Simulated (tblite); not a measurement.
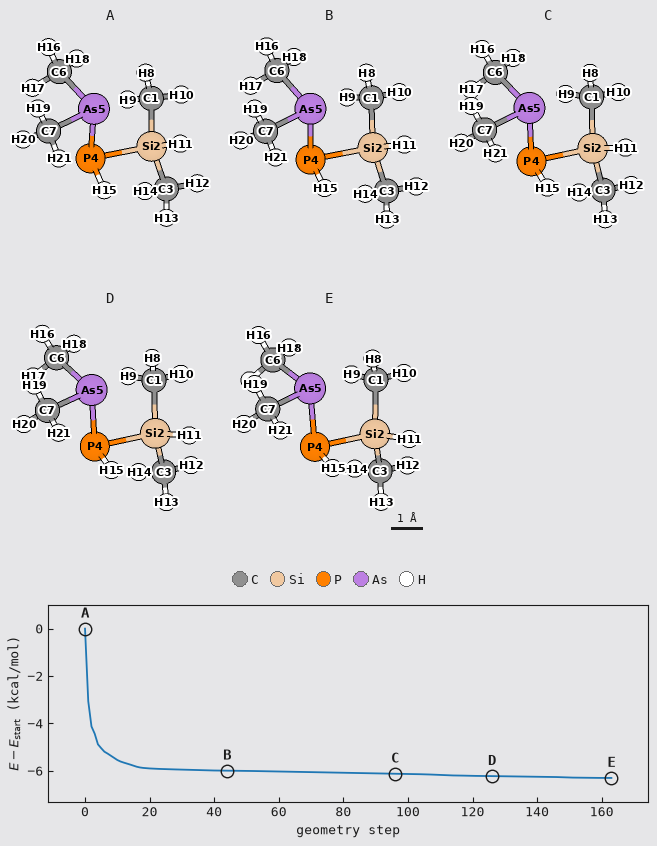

Frames of a relaxation of C$_{4}$H$_{14}$AsPSi, marked on the history of the run. The picture is a ball-and-stick view, seen from a free direction.

Computed with tblite, GFN2-xTB geometry optimisation, gas phase. 

Question: Describe the path.

Answer: H8 moves most after the best rigid fit: 0.59 Å. By element the largest moves are H 0.59 Å, C 0.42 Å, P 0.36 Å, Si 0.21 Å, As 0.18 Å. Near-neighbour distances that change, for instance: P4–H15 1.451 → 1.392 Å, Si2–P4 2.210 → 2.263 Å, C1–Si2 1.860 → 1.908 Å, Si2–C3 1.861 → 1.904 Å. Among the angles between lasting bonds that change: Si2–P4–As5 94.5° → 98.1°, P4–As5–C6 93.2° → 96.4°, Si2–C1–H10 108.6° → 111.5°. Among other motions, groups turn about Si2–P4 by about 30°. After 163 geometry steps the energy has fallen by 6.30 kcal/mol. From step 0 to 44: H11 moves most (0.18 Å), energy −5.99 kcal/mol. From step 44 to 96: H atoms move most (0.23 Å), energy −0.13 kcal/mol. From step 96 to 126: H8 moves most (0.22 Å), energy −0.10 kcal/mol. From step 126 to 163: H18 moves most (0.23 Å), energy −0.08 kcal/mol.

The GFN2-xTB geometry optimisation behind this (21 atoms in its input) took 1.2 s of wall time on one thread of Arm Neoverse V2, with a peak memory of 0.18 GiB. The host was shared with other jobs, which can slow a run.
